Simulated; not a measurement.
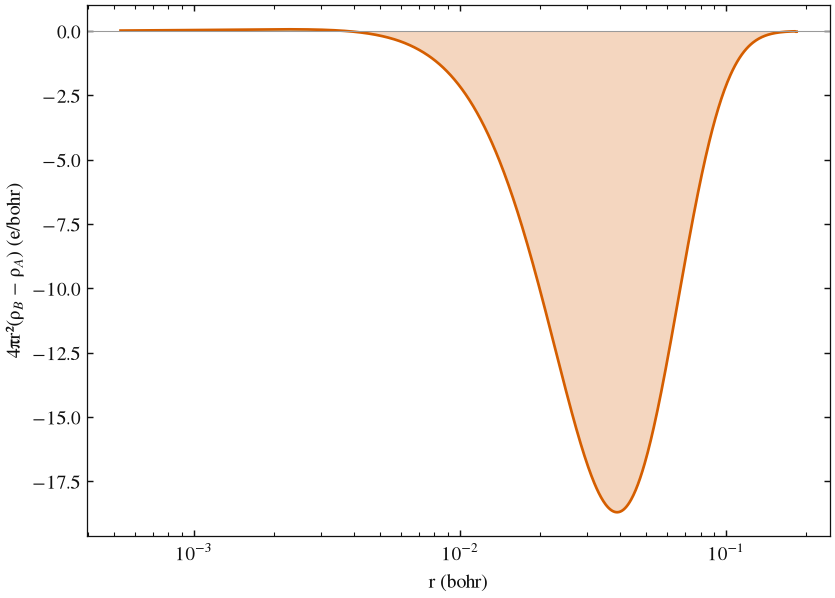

Two charge states of americium were computed: Am⁸⁹⁺ in [He] 2s2 2p2 (high spin); Am⁹⁰⁺ in [He] 2s2 2p1 (high spin). All numbers are computed, not measured: scalar-relativistic Kohn-Sham, Slater X-alpha with alpha = 0.705, spin-polarised, spherical densities, point nucleus (the in-house radial solver).

The plot shows the radial density of run B less that of run A; on the logarithmic r axis, areas aren't charges.

### Assign A and B and describe the change of the density.

A is Am⁸⁹⁺ in [He] 2s2 2p2 (high spin); B is Am⁹⁰⁺ in [He] 2s2 2p1 (high spin). B holds hardly more charge than A anywhere and 1.0 electrons fewer where it is negative (most at r = 0.039 bohr), a net change of −1. The energy of B less that of A is 30.24 keV.

Two timed runs behind this needed 0.07 s of wall time each, on one thread (processor not recorded).
